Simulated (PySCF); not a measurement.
**C₅H₁₁BO₂Se, a solvent cluster: NMR shifts**

Aim: the NMR shifts of `C#CC1BCC[Se]1` with 2 × `O`.

Computed with PySCF 2.14.0; each step states its level. No surroundings beyond the atoms listed, unless a continuum is named. Atoms count from 0, parts from 1.

### 1 The system as given

20 atoms, charge 0, multiplicity 1; geometry: GFN2-xTB, MD frame. Parts: 1 = atoms 0–13, `C#CC1BCC[Se]1`, charge 0; 2 = atoms 14–16, `O`, charge 0; 3 = atoms 17–19, `O`, charge 0.

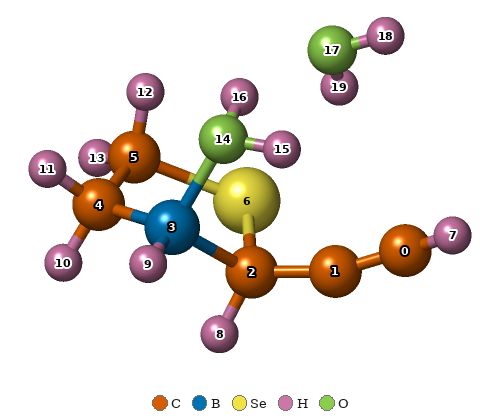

The starting geometry (carbon orange, boron blue, selenium yellow, hydrogen pink, oxygen green), atoms numbered.

### 2 Nuclear shieldings: 500 fs

Job settings and geometry (Å):

```
{"job": {"kind": "nmr", "xc": "PBE0", "basis": "pcSseg-1", "pop": false}, "charge": 0, "multiplicity": 1, "parts": [{"atoms": "0-13", "charge": 0, "multiplicity": 1}, {"atoms": "14-16", "charge": 0, "multiplicity": 1}, {"atoms": "17-19", "charge": 0, "multiplicity": 1}]}
C     -1.158919    -1.202888     1.976173
C     -1.252887    -0.141276     1.394026
C     -1.166194     0.904226     0.457805
B      0.435466     1.581346     0.118638
C      0.221262     2.240833    -1.358419
C     -0.430117     1.269146    -2.299726
Se    -1.781770     0.197725    -1.358503
H     -0.796611    -1.903839     2.611962
H     -1.642846     1.879910     0.704650
H      0.993988     2.293779     0.936049
H     -0.235415     3.217741    -1.197350
H      1.185272     2.602069    -1.751454
H      0.258799     0.542248    -2.671375
H     -0.888830     1.692430    -3.141187
O      1.267865     0.142806    -0.030432
H      1.049399    -0.495261     0.666955
H      1.044057    -0.497224    -0.748808
O      0.507252    -2.157638    -0.879955
H      0.618009    -2.947570    -0.377399
H     -0.422169    -1.964008    -0.984174
```

With the program's defaults for keys left out, this is: GIAO PBE0/pcSseg-1 NMR shielding, non-relativistic, gas phase.

Run with:

```
$ OMP_NUM_THREADS=1 python cluster_run.py task.json out
```

The driver reads the jobs from task.json and runs them one after another.

Output:

```text
coarse grid: 75968 points
cycle   1  E = -2772.7658647686  dE =  2.953e-02  |g| = 1.058e+00  |ddm| = 4.207e+00
cycle   2  E = -2772.7056041359  dE =  6.026e-02  |g| = 1.104e+00  |ddm| = 1.419e+00
cycle   3  E = -2772.9030144524  dE = -1.974e-01  |g| = 1.764e-01  |ddm| = 9.313e-01
cycle   4  E = -2772.9088921203  dE = -5.878e-03  |g| = 4.065e-02  |ddm| = 2.055e-01
cycle   5  E = -2772.9092773631  dE = -3.852e-04  |g| = 1.667e-02  |ddm| = 6.090e-02
cycle   6  E = -2772.9093328798  dE = -5.552e-05  |g| = 6.187e-03  |ddm| = 1.773e-02
cycle   7  E = -2772.9093413880  dE = -8.508e-06  |g| = 2.215e-03  |ddm| = 6.106e-03
final grid: 161832 points
cycle   8  E = -2772.9093995810  dE =  4.569e-06  |g| = 4.809e-03  |ddm| = 6.787e-03
cycle   9  E = -2772.9093740781  dE =  2.550e-05  |g| = 1.105e-02  |ddm| = 1.199e-02
cycle  10  E = -2772.9094054661  dE = -3.139e-05  |g| = 5.891e-04  |ddm| = 8.361e-03
cycle  11  E = -2772.9094055495  dE = -8.338e-08  |g| = 5.121e-05  |ddm| = 5.819e-04
cycle  12  E = -2772.9094055502  dE = -6.889e-10  |g| = 1.078e-05  |ddm| = 6.486e-05
converged SCF energy = -2772.9094055502

GIAO shielding tensors (ppm)
atom      isotropic    diamagn.    paramagn.     s11        s22        s33       span
  0 C      107.172     266.738    -159.565     35.095     61.720    224.702    189.607
  1 C       80.010     262.468    -182.457    -33.806    -17.897    291.735    325.541
  2 C      139.409     257.012    -117.602     97.850    156.504    163.873     66.023
  3 B       90.760     184.304     -93.545     72.096     95.131    105.052     32.957
  4 C      163.868     251.276     -87.408    139.448    170.874    181.281     41.833
  5 C      159.406     248.443     -89.037    107.285    181.894    189.038     81.753
  6 Se    1362.048    3000.434   -1638.386    706.014   1225.138   2154.993   1448.979
  7 H       30.482      35.412      -4.931     24.881     25.990     40.574     15.693
  8 H       27.808      29.228      -1.420     23.133     25.502     34.789     11.656
  9 H       27.521      28.847      -1.326     24.904     26.711     30.948      6.045
 10 H       30.688      30.188       0.500     26.518     27.056     38.488     11.970
 11 H       30.187      29.362       0.825     25.364     26.533     38.664     13.300
 12 H       28.957      31.714      -2.757     23.001     27.847     36.023     13.022
 13 H       29.947      29.774       0.173     22.512     27.809     39.520     17.008
 14 O      280.927     391.258    -110.331    225.924    290.339    326.517    100.592
 15 H       27.260      33.199      -5.940     20.307     22.591     38.881     18.574
 16 H       24.117      29.509      -5.392     14.286     17.555     40.512     26.226
 17 O      306.436     391.055     -84.619    278.009    305.178    336.120     58.111
 18 H       30.338      32.570      -2.232     22.683     23.445     44.887     22.204
 19 H       27.505      31.532      -4.027     16.347     23.230     42.937     26.591

== part 1 alone, relaxed ==
coarse grid: 55720 points
cycle   1  E = -2620.1749240368  dE = -1.647e-01  |g| = 7.533e-01  |ddm| = 3.721e+00
cycle   2  E = -2620.1780712509  dE = -3.147e-03  |g| = 5.384e-01  |ddm| = 9.200e-01
cycle   3  E = -2620.2169233882  dE = -3.885e-02  |g| = 1.652e-01  |ddm| = 5.519e-01
cycle   4  E = -2620.2226927982  dE = -5.769e-03  |g| = 6.948e-02  |ddm| = 2.164e-01
cycle   5  E = -2620.2238346709  dE = -1.142e-03  |g| = 2.056e-02  |ddm| = 6.117e-02
cycle   6  E = -2620.2239423603  dE = -1.077e-04  |g| = 5.265e-03  |ddm| = 2.567e-02
cycle   7  E = -2620.2239492340  dE = -6.874e-06  |g| = 1.045e-03  |ddm| = 5.047e-03
final grid: 117928 points
cycle   8  E = -2620.2239801999  dE =  8.760e-08  |g| = 1.262e-03  |ddm| = 3.090e-03
cycle   9  E = -2620.2239797247  dE =  4.752e-07  |g| = 1.859e-03  |ddm| = 2.912e-03
cycle  10  E = -2620.2239805837  dE = -8.590e-07  |g| = 4.567e-04  |ddm| = 1.677e-03
cycle  11  E = -2620.2239806353  dE = -5.161e-08  |g| = 4.471e-05  |ddm| = 3.729e-04
cycle  12  E = -2620.2239806356  dE = -3.129e-10  |g| = 8.279e-06  |ddm| = 3.983e-05
converged SCF energy = -2620.2239806356

GIAO shielding tensors (ppm)
atom      isotropic    diamagn.    paramagn.     s11        s22        s33       span
  0 C      103.958     257.610    -153.651     32.029     46.531    233.314    201.285
  1 C      104.483     261.639    -157.156    -12.251     26.254    299.447    311.698
  2 C      148.483     247.281     -98.797    125.072    155.470    164.907     39.835
  3 B       18.962     187.227    -168.265    -46.998     -1.426    105.309    152.308
  4 C      145.923     250.553    -104.630    134.233    144.225    159.312     25.079
  5 C      149.401     246.381     -96.980    104.235    166.247    177.721     73.486
  6 Se    1244.348    2997.627   -1753.279    738.912   1047.476   1946.655   1207.743
  7 H       29.773      33.945      -4.172     24.794     24.831     39.693     14.898
  8 H       27.833      27.531       0.302     21.304     26.759     35.436     14.132
  9 H       24.336      28.070      -3.734     20.957     25.491     26.560      5.603
 10 H       30.183      28.793       1.390     24.857     28.125     37.566     12.709
 11 H       29.089      29.090      -0.001     23.967     26.902     36.399     12.433
 12 H       28.190      29.664      -1.474     22.001     27.046     35.523     13.522
 13 H       28.694      28.974      -0.280     22.508     26.515     37.059     14.551

== part 2 alone, relaxed ==
coarse grid: 2328 points
cycle   1  E = -76.2434202271  dE = -2.786e-03  |g| = 6.485e-01  |ddm| = 1.204e+00
cycle   2  E = -76.1930734771  dE =  5.035e-02  |g| = 8.513e-01  |ddm| = 7.416e-01
cycle   3  E = -76.3169823841  dE = -1.239e-01  |g| = 2.341e-02  |ddm| = 4.312e-01
cycle   4  E = -76.3170719168  dE = -8.953e-05  |g| = 2.852e-03  |ddm| = 1.038e-02
cycle   5  E = -76.3170730750  dE = -1.158e-06  |g| = 3.159e-04  |ddm| = 1.258e-03
final grid: 21952 points
cycle   6  E = -76.3318735586  dE = -7.152e-06  |g| = 2.964e-03  |ddm| = 6.089e-03
cycle   7  E = -76.3318726258  dE =  9.328e-07  |g| = 3.762e-03  |ddm| = 3.072e-03
cycle   8  E = -76.3318748902  dE = -2.264e-06  |g| = 9.248e-05  |ddm| = 1.755e-03
cycle   9  E = -76.3318748918  dE = -1.556e-09  |g| = 5.318e-06  |ddm| = 5.412e-05
cycle  10  E = -76.3318748918  dE = -6.011e-12  |g| = 7.414e-07  |ddm| = 3.904e-06
converged SCF energy = -76.3318748918

GIAO shielding tensors (ppm)
atom      isotropic    diamagn.    paramagn.     s11        s22        s33       span
  0 O      336.107     384.127     -48.020    311.437    340.247    356.637     45.200
  1 H       30.862      30.794       0.067     23.647     25.079     43.858     20.212
  2 H       30.862      30.796       0.067     23.647     25.080     43.860     20.213
```

It took 45 s on 1 thread of AMD EPYC 9R45, shared host; peak memory 1.1 GiB.

The references, computed at this level on geometries of the same kind, shield at (ppm): 1H TMS 31.72, 13C TMS 186.9, 17O H2O 336.1, 11B BF3·OEt2 100.1, 77Se Me2Se 1758. Their shielding less the atom's gives the shift. The references are single molecules in the gas phase, so shifts against H2O, NH3, PH3, H3PO4 or CFCl3 are not on the usual liquid scales and can be off by tens of ppm. Each atom is listed at this fixed geometry, with no averaging over motion; a spectrum would average atoms that exchange fast.

| atoms | environment | σ (ppm) | δ (ppm) |
| --- | --- | --- | --- |
| C1 | carbon bonded to 2 C | 80.0 | 106.9 |
| C0 | carbon bonded to C, H | 107.2 | 79.8 |
| C2 | carbon bonded to C, B, Se, H | 139.4 | 47.5 |
| C5 | carbon bonded to C, Se, 2 H | 159.4 | 27.5 |
| C4 | carbon bonded to C, B, 2 H | 163.9 | 23.1 |
| H16 |  | 24.12 | 7.60 |
| H15 |  | 27.26 | 4.46 |
| H19 | hydrogen on an oxygen | 27.50 | 4.21 |
| H9 |  | 27.52 | 4.20 |
| H8 | hydrogen on a carbon bonded to C, B, Se | 27.81 | 3.91 |
| H12 | hydrogen on a carbon bonded to C, Se | 28.96 | 2.76 |
| H13 | hydrogen on a carbon bonded to C, Se | 29.95 | 1.77 |
| H11 | hydrogen on a carbon bonded to C, B | 30.19 | 1.53 |
| H18 | hydrogen on an oxygen | 30.34 | 1.38 |
| H7 | hydrogen on a carbon bonded to C | 30.48 | 1.24 |
| H10 | hydrogen on a carbon bonded to C, B | 30.69 | 1.03 |
| B3 |  | 90.8 | 9.3 |
| Se6 | selenium bonded to 2 C | 1362 | 396 |
| O14 |  | 280.9 | 55.2 |
| O17 | oxygen bonded to 2 H | 306.4 | 29.6 |

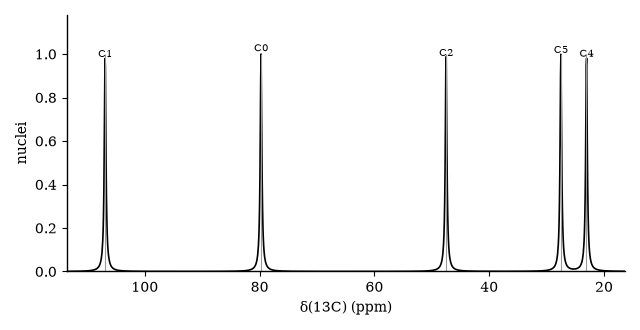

13C lines at the computed shifts, without couplings. Lines are broadened to a width of 0.34 ppm (Lorentzian).

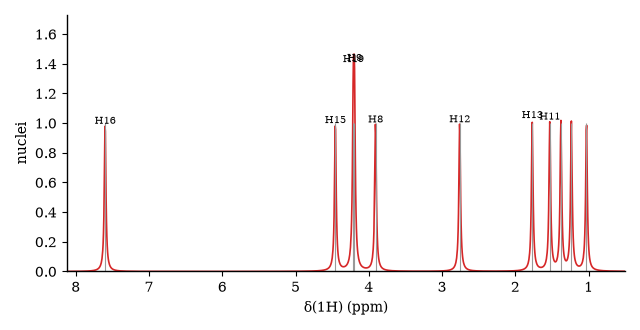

1H lines at the computed shifts, without couplings. Lines are broadened to a width of 0.03 ppm (Lorentzian).

Ring of atoms C2, B3, C4, C5, Se6: NICS(0) -7.1, NICS(1) -4.2, NICS(1)zz -4.6 ppm (means of both faces).

### 3 Shielding tensors: 800 fs

Job settings and geometry (Å):

```
{"job": {"kind": "nmr", "xc": "PBE0", "basis": "pcSseg-1", "pop": false}, "charge": 0, "multiplicity": 1, "parts": [{"atoms": "0-13", "charge": 0, "multiplicity": 1}, {"atoms": "14-16", "charge": 0, "multiplicity": 1}, {"atoms": "17-19", "charge": 0, "multiplicity": 1}]}
C     -0.172330    -1.724598     2.187745
C     -0.760925    -0.966004     1.423031
C     -1.096974     0.235651     0.840938
B      0.174395     1.322355     0.955435
C      0.059087     2.154363    -0.489610
C     -0.930338     1.586264    -1.589587
Se    -2.010209    -0.020941    -0.836756
H      0.088451    -2.562892     2.805172
H     -1.802193     0.603460     1.632368
H      0.222021     1.851125     1.959170
H     -0.365084     3.120551    -0.217223
H      1.082229     2.304038    -0.831365
H     -0.555981     1.260624    -2.552492
H     -1.940387     2.055505    -1.771211
O      1.465280     0.363830     1.044592
H      1.252720    -0.365399     1.728125
H      1.623617    -0.061291     0.156744
O      1.126562    -1.047634    -1.080445
H      1.094929    -0.566794    -1.938913
H      0.209653    -0.841072    -0.731494
```

With the program's defaults for keys left out, this is: GIAO PBE0/pcSseg-1 NMR shielding, non-relativistic, gas phase.

Output:

```text
coarse grid: 75968 points
cycle   1  E = -2772.7559296529  dE =  1.774e-02  |g| = 1.033e+00  |ddm| = 4.185e+00
cycle   2  E = -2772.6879476491  dE =  6.798e-02  |g| = 1.098e+00  |ddm| = 1.558e+00
cycle   3  E = -2772.8829936503  dE = -1.950e-01  |g| = 2.017e-01  |ddm| = 1.085e+00
cycle   4  E = -2772.8905506155  dE = -7.557e-03  |g| = 4.729e-02  |ddm| = 2.224e-01
cycle   5  E = -2772.8909048895  dE = -3.543e-04  |g| = 2.684e-02  |ddm| = 5.903e-02
cycle   6  E = -2772.8910633814  dE = -1.585e-04  |g| = 7.738e-03  |ddm| = 2.550e-02
cycle   7  E = -2772.8910772915  dE = -1.391e-05  |g| = 2.277e-03  |ddm| = 8.114e-03
cycle   8  E = -2772.8910783460  dE = -1.054e-06  |g| = 6.328e-04  |ddm| = 2.410e-03
final grid: 161832 points
cycle   9  E = -2772.8911138203  dE = -5.667e-08  |g| = 9.943e-04  |ddm| = 4.973e-03
cycle  10  E = -2772.8911132642  dE =  5.561e-07  |g| = 1.784e-03  |ddm| = 2.642e-03
cycle  11  E = -2772.8911140660  dE = -8.018e-07  |g| = 2.498e-04  |ddm| = 1.715e-03
cycle  12  E = -2772.8911140811  dE = -1.508e-08  |g| = 5.193e-05  |ddm| = 2.345e-04
cycle  13  E = -2772.8911140817  dE = -6.098e-10  |g| = 9.003e-06  |ddm| = 5.385e-05
converged SCF energy = -2772.8911140817

GIAO shielding tensors (ppm)
atom      isotropic    diamagn.    paramagn.     s11        s22        s33       span
  0 C      108.905     264.932    -156.027     40.309     58.472    227.934    187.625
  1 C       76.247     263.965    -187.719    -37.466    -13.616    279.821    317.287
  2 C      159.957     247.963     -88.005    109.292    178.956    191.623     82.331
  3 B       95.256     185.640     -90.384     77.334     94.651    113.782     36.448
  4 C      163.636     245.354     -81.718    121.663    175.605    193.639     71.977
  5 C      145.229     244.506     -99.277     59.556    172.242    203.889    144.332
  6 Se    1483.573    3000.865   -1517.292    925.294   1310.543   2214.883   1289.590
  7 H       28.891      32.745      -3.855     23.356     24.237     39.078     15.722
  8 H       26.654      28.899      -2.246     20.457     24.715     34.789     14.332
  9 H       29.423      30.342      -0.919     25.848     28.567     33.854      8.007
 10 H       29.908      27.497       2.411     23.370     27.623     38.732     15.362
 11 H       30.353      28.358       1.995     25.116     28.197     37.747     12.632
 12 H       29.216      29.463      -0.246     22.355     27.913     37.380     15.025
 13 H       25.500      27.821      -2.321     14.914     25.584     36.003     21.089
 14 O      261.875     391.912    -130.037    203.809    263.861    317.954    114.146
 15 H       23.025      29.689      -6.664     12.334     19.561     37.179     24.845
 16 H       22.362      28.357      -5.995      9.708     15.478     41.900     32.191
 17 O      273.359     389.803    -116.444    219.922    281.806    318.350     98.429
 18 H       29.397      30.533      -1.137     21.218     27.779     39.192     17.974
 19 H       27.106      28.495      -1.390     17.274     19.520     44.523     27.249
```

It took 32 s on 1 thread of AMD EPYC 9R45, shared host; peak memory 1 GiB.

In short: δ C1 110.7, C0 78.0, C5 41.7, C2 27.0, H16 9.36, H15 8.69 ppm.

### 4 Nuclear shieldings: 1100 fs

Job settings and geometry (Å):

```
{"job": {"kind": "nmr", "xc": "PBE0", "basis": "pcSseg-1", "pop": false}, "charge": 0, "multiplicity": 1, "parts": [{"atoms": "0-13", "charge": 0, "multiplicity": 1}, {"atoms": "14-16", "charge": 0, "multiplicity": 1}, {"atoms": "17-19", "charge": 0, "multiplicity": 1}]}
C     -0.360255    -1.815276     2.754664
C     -0.886753    -0.907299     2.035738
C     -1.290345     0.168137     1.127343
B      0.002749     1.137478     0.877964
C     -0.164710     2.001505    -0.415144
C     -1.227655     1.553683    -1.250216
Se    -2.042049    -0.173253    -0.559316
H     -0.061942    -2.554955     3.457310
H     -2.062056     0.684041     1.731524
H      0.116699     1.801299     1.815811
H     -0.136756     3.138435    -0.357259
H      0.852240     1.906711    -0.976982
H     -0.934223     1.378931    -2.359815
H     -2.080211     2.218234    -1.262194
O      1.441540     0.454262     0.636253
H      1.658729    -0.340479     1.166619
H      1.502575     0.263720    -0.302211
O      0.976220    -1.498116    -0.703429
H      1.133423    -1.874660    -1.520734
H      0.190461    -1.988426    -0.487439
```

Method: GIAO PBE0/pcSseg-1 NMR shielding, non-relativistic, gas phase.

Output:

```text
coarse grid: 75968 points
cycle   1  E = -2772.7295029290  dE =  1.917e-01  |g| = 1.059e+00  |ddm| = 4.258e+00
cycle   2  E = -2772.6639165678  dE =  6.559e-02  |g| = 1.110e+00  |ddm| = 1.500e+00
cycle   3  E = -2772.8713713371  dE = -2.075e-01  |g| = 1.873e-01  |ddm| = 9.891e-01
cycle   4  E = -2772.8780142705  dE = -6.643e-03  |g| = 6.223e-02  |ddm| = 2.432e-01
cycle   5  E = -2772.8788062533  dE = -7.920e-04  |g| = 3.104e-02  |ddm| = 7.277e-02
cycle   6  E = -2772.8790152747  dE = -2.090e-04  |g| = 1.102e-02  |ddm| = 2.923e-02
cycle   7  E = -2772.8790453319  dE = -3.006e-05  |g| = 1.957e-03  |ddm| = 1.094e-02
cycle   8  E = -2772.8790461349  dE = -8.030e-07  |g| = 5.761e-04  |ddm| = 2.436e-03
final grid: 161832 points
cycle   9  E = -2772.8791158252  dE = -1.166e-07  |g| = 7.706e-04  |ddm| = 4.432e-03
cycle  10  E = -2772.8791156327  dE =  1.924e-07  |g| = 1.172e-03  |ddm| = 1.830e-03
cycle  11  E = -2772.8791159575  dE = -3.248e-07  |g| = 2.352e-04  |ddm| = 1.143e-03
cycle  12  E = -2772.8791159709  dE = -1.340e-08  |g| = 4.763e-05  |ddm| = 2.027e-04
cycle  13  E = -2772.8791159714  dE = -5.384e-10  |g| = 9.273e-06  |ddm| = 4.703e-05
converged SCF energy = -2772.8791159714

GIAO shielding tensors (ppm)
atom      isotropic    diamagn.    paramagn.     s11        s22        s33       span
  0 C      106.391     258.114    -151.723     31.874     43.191    244.108    212.234
  1 C       82.345     263.132    -180.788    -25.655    -20.618    293.308    318.963
  2 C      160.548     251.979     -91.430    133.923    163.624    184.098     50.175
  3 B       93.855     176.825     -82.970     74.641     99.929    106.994     32.354
  4 C      156.051     252.483     -96.431    139.571    150.744    177.839     38.269
  5 C      136.163     243.018    -106.855     65.074    169.694    173.722    108.648
  6 Se    1459.692    2999.362   -1539.670    876.568   1308.002   2194.506   1317.938
  7 H       29.312      31.770      -2.458     23.760     24.113     40.064     16.304
  8 H       27.542      27.643      -0.101     19.450     27.335     35.841     16.391
  9 H       28.643      28.375       0.268     26.562     27.386     31.981      5.419
 10 H       28.551      27.846       0.704     23.479     26.378     35.794     12.315
 11 H       30.004      30.662      -0.658     26.114     29.125     34.774      8.659
 12 H       26.899      27.439      -0.540     20.931     25.183     34.585     13.654
 13 H       27.844      28.981      -1.138     19.854     27.678     35.999     16.145
 14 O      247.339     387.726    -140.387    168.060    252.369    321.589    153.530
 15 H       26.698      29.955      -3.257     19.506     22.479     38.109     18.603
 16 H       26.367      30.107      -3.740     21.118     21.895     36.086     14.968
 17 O      312.793     386.542     -73.749    288.664    311.621    338.095     49.431
 18 H       32.338      33.495      -1.157     24.308     24.949     47.756     23.449
 19 H       30.152      32.641      -2.489     21.677     27.323     41.455     19.778
```

It took 32 s on 1 thread of AMD EPYC 9R45, shared host; peak memory 1.2 GiB.

In short: δ C1 104.6, C0 80.5, C5 50.8, C4 30.9, H16 5.35, H15 5.02 ppm.

(Continued in part 2 of 2.)
